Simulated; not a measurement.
# A vibronic line shape

A model of a colour centre with displaced harmonic modes; the modes are chosen for illustration and stand for no material. The left panel shows one vibration and how strongly an electronic transition excites it, the right one the spectrum that follows at 600 K. The transition without any vibration lies at 2.537 eV (dashed).

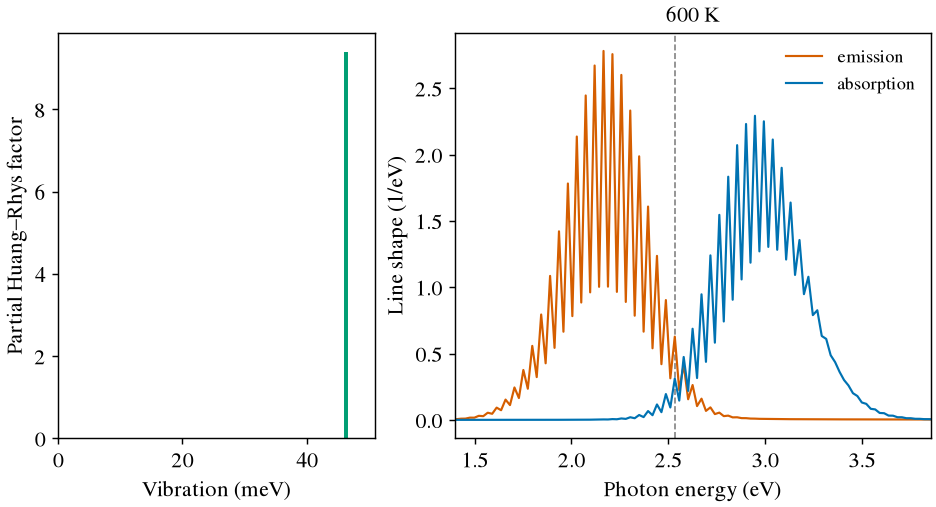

The Huang–Rhys factor is 9.40, the mean number of quanta that the transition leaves behind at low temperature, and the relaxation energy 0.44 eV. At absolute zero the zero-phonon line has a share exp(−9.40) = 8.3 × 10⁻⁵ of the line shape, before the factor of the photon energy that emission and absorption add, so the spectrum is all sideband. Emission peaks at 2.166 eV and absorption at 2.948 eV, on either side of the zero-phonon line.

Values given without a source come from calculations.

Cost of the run (sum-sidebands (post-processing)): 1.1 s of wall time on 1 thread of Arm Neoverse N1, shared host.
